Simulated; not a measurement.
# The potential across Fe(310)

A slab of Fe(310) between vacuum on both sides (PBE, 22 × 14 k-points in the plane). The curve is the electrostatic potential energy of an electron, averaged over planes parallel to the surface; zero is the Fermi level.

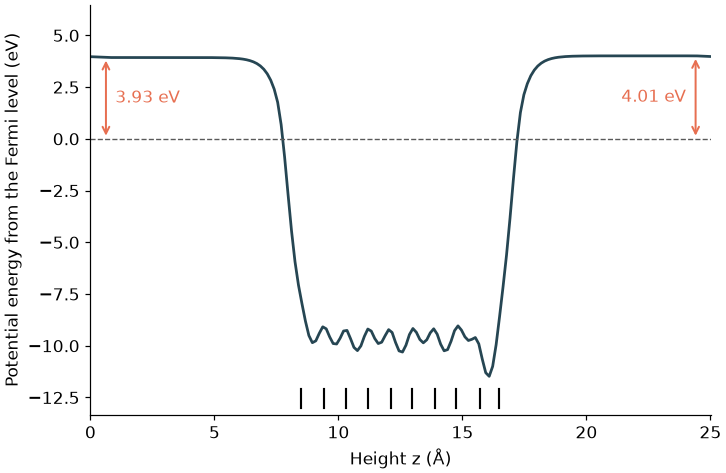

Away from the slab the potential is flat, and its height above the Fermi level is the work function: 4.01 eV on the upper face and 3.93 eV on the lower one. The difference of 0.08 eV is the step that the slab's dipole makes between its two sides. The ticks at the foot mark the ten atomic layers, 8.0 Å from the first to the last. Near the lower face the layers keep the bulk's spacing, near the upper one they are relaxed. Near the atoms the curve depends on how their cores are smoothed; only its flat parts count here.

Values given without a source come from calculations.

Cost of the run (SCF and DOS, PBE, spin-polarised, Fe, 10 atoms, k-mesh 22×14×1, cutoff 420 eV): 8.5 min of wall time on 4 threads of Intel Xeon 6975P-C (Granite Rapids), shared host.
